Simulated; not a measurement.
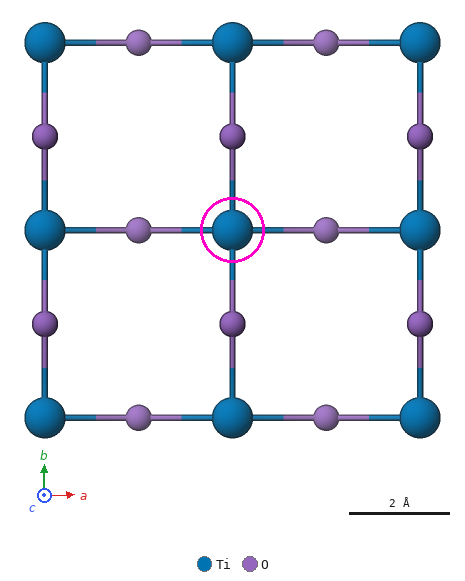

Perfect TiO2. Style: ball-and-stick. Shown: the atoms within 5.4 Å of one point, in a slice 3.4 Å thick across the line of sight, along the c axis.

Method: DFT, PBEsol, PAW, plane waves. (plane-wave cutoff 420 eV; k-point mesh 1 × 1 × 1; mesh shifted by (0.25, 0.25, 0.25); collinear spin) Fermi-Dirac smearing of 0.01 eV. The axes drawn are those of the host's conventional cell.

A titanium atom is replaced by vanadium at the ringed place, in charge state 0. The supercell has 108 sites, and the atoms are relaxed at the host's cell.

Q: Predict the relaxed surroundings of the defect.

A: In the host the Ti atom has 6 O at 1.93 to 1.98 Å; the V atom ends with 6 O at 1.90 to 1.92 Å. Of the host's atoms, an oxygen atom moves furthest from its site, by 0.09 Å. The cell's net moment is 1.00 μB.

The relaxed defect, seen from the same direction:

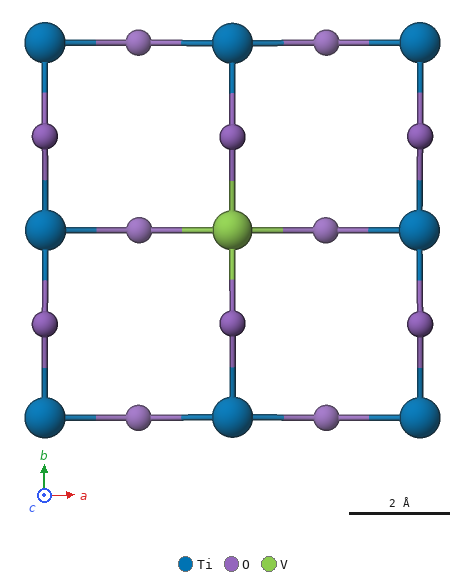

Cost: the PBEsol relaxation behind this (108 atoms in its input) took 9.6 s (wall time) on one NVIDIA GB200 GPU, with 8 threads of Arm Neoverse V2. The machine was shared, so the time is rough. The program was a development build.
